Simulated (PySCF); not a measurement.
C₅H₃F₄O (SMILES FC1=[C]OC[C@H]1C(F)(F)F) (doublet)

```xyz
13

F     0.0348    1.6577    1.9957
C    -0.5068    1.0563    0.9469
C    -1.3920    1.5287    0.0513
O    -1.7035    0.6559   -0.8764
C    -1.0726   -0.6088   -0.5865
C     0.0329   -0.2801    0.4361
C     1.4130   -0.1879   -0.2186
F     1.4482    0.6998   -1.2159
F     2.3643    0.1512    0.6522
F     1.7724   -1.3724   -0.7464
H    -1.8112   -1.3026   -0.1740
H    -0.6959   -0.9951   -1.5351
H     0.1120   -1.0020    1.2529
```

Geometry: GFN2-xTB.

Method: PySCF 2.14.0, density-fitted response routines, UKS B3LYP, pcH-1 on C F H O, non-relativistic, mean-field spin-orbit, GIAO.

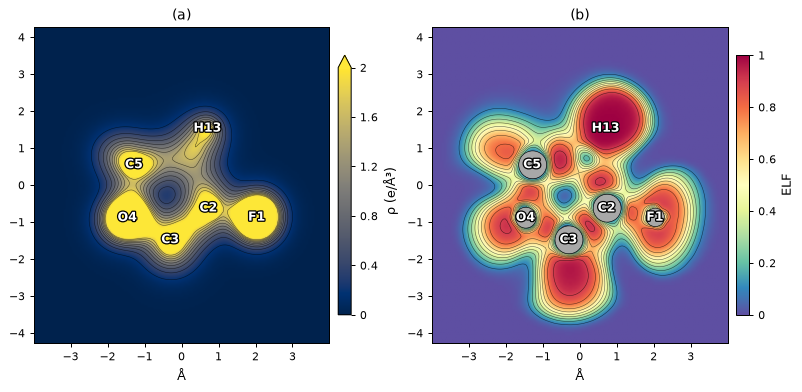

Figure 1. (a) total electron density; (b) ELF on the plane of atoms C3, O4 and C5. Grey discs cover the atomic cores in the ELF map.

What do the fields say about this system?

Answer.
- The section cuts through F, C, O and H sites.
- C–O (1.31 Å): ρ at the midpoint is about 2.6 e/Å³; the ELF peaks at about 0.90 between the atoms (a polar covalent bond).
- C–F (1.32 Å): ρ is about 2.4 e/Å³ halfway; the ELF peaks at about 0.85 between the atoms: a shared but strongly polarised pair.
- C–C (1.34 Å): the density is about 2.2 e/Å³ at the midpoint; the ELF peaks at about 0.90 between the atoms: a short, multiple covalent bond.
- C–O (1.44 Å): the density is about 1.9 e/Å³ at the midpoint, with its minimum of 1.6 e/Å³ about 0.5 Å from C; the ELF peaks at about 0.90 between the atoms: a shared but strongly polarised pair.
- The ELF also peaks beside C3, F1 and O4, away from the bonds: non-bonding electrons, paired or unpaired.

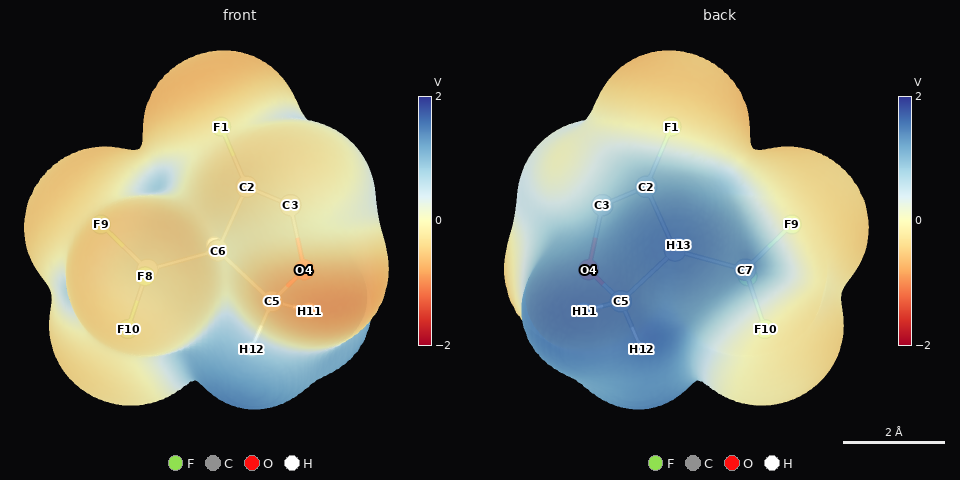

Figure 2. The electrostatic potential painted on the density surface at 0.002 e/bohr³, seen from the front and from behind; red is negative and blue positive.

Where is the surface potential most negative and most positive?

Answer. The most negative region (about −0.8 V) lies over O4, the most positive (about +1.6 V) over C5, C6, H11 and H13.

Cost: the PySCF run behind this (13 atoms in its input) took 92 s (wall time) on one thread of Arm Neoverse V1, with a peak memory of 1 GiB. The host was shared with other jobs.
